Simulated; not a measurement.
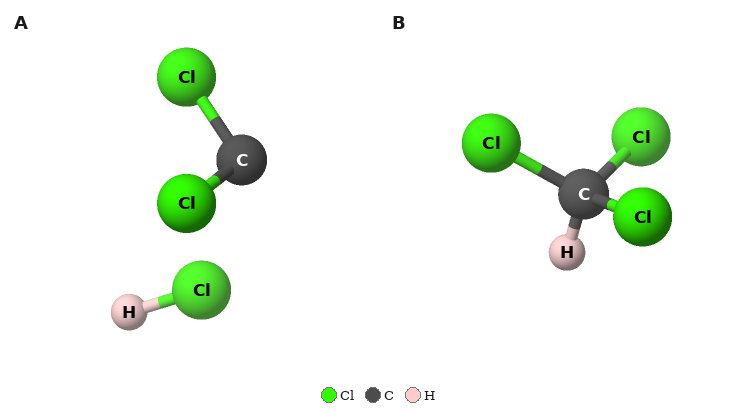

2 stationary structures of one formula. Geometries: PBE-D4/def2-SVP. Electronic energies: PBE-D4/def2-SVP, without zero-point energy. No frequency run is at hand to confirm each as a minimum.

Rank them by energy, lowest first.

Answer. B is lowest (C3v); A lies 261.5 kJ/mol above it (Cs).

Of two timed runs behind this (inputs of 5 atoms), the shorter needed 21 s of wall time and the longer 41 s, on 2 threads of Arm Neoverse V1. The hosts were shared, and the program was a development build.
